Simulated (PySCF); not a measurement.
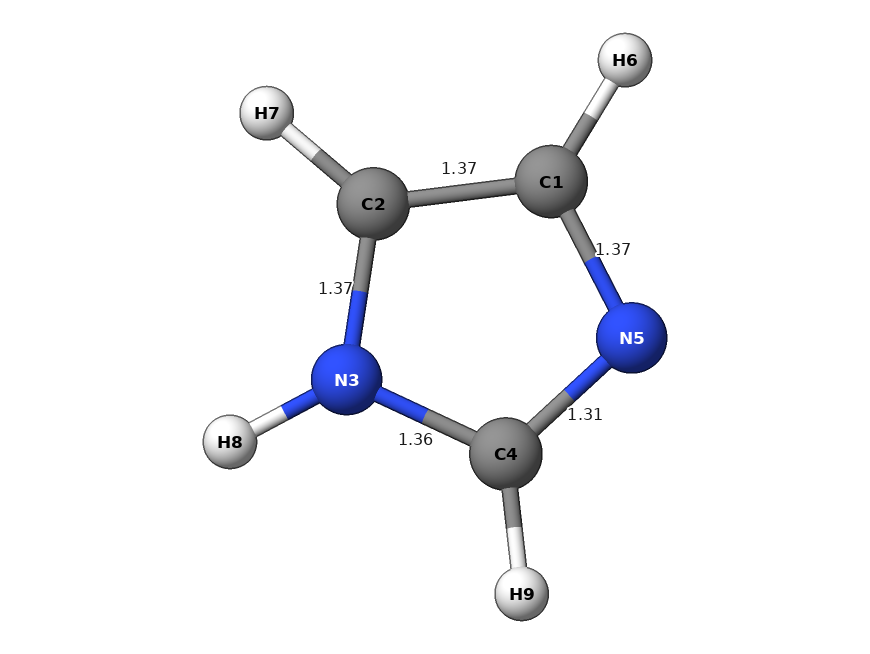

Bond lengths are marked in Å; every bond is drawn as one stick. The geometry was computed by an optimisation with PBE0-D3(BJ)/def2-SVP. No frequency run is at hand to confirm it as a minimum.

**Assign a bond order to each marked bond.**

C1–C2 aromatic; C1–N5 aromatic; C2–N3 aromatic; N3–C4 aromatic; C4–N5 aromatic.

**Write the SMILES.**

c1c[nH]cn1

Cost: the PBE0-D3(BJ)/def2-SVP geometry optimisation behind this (9 atoms in its input) took 28 s of wall time on one thread (processor not recorded).
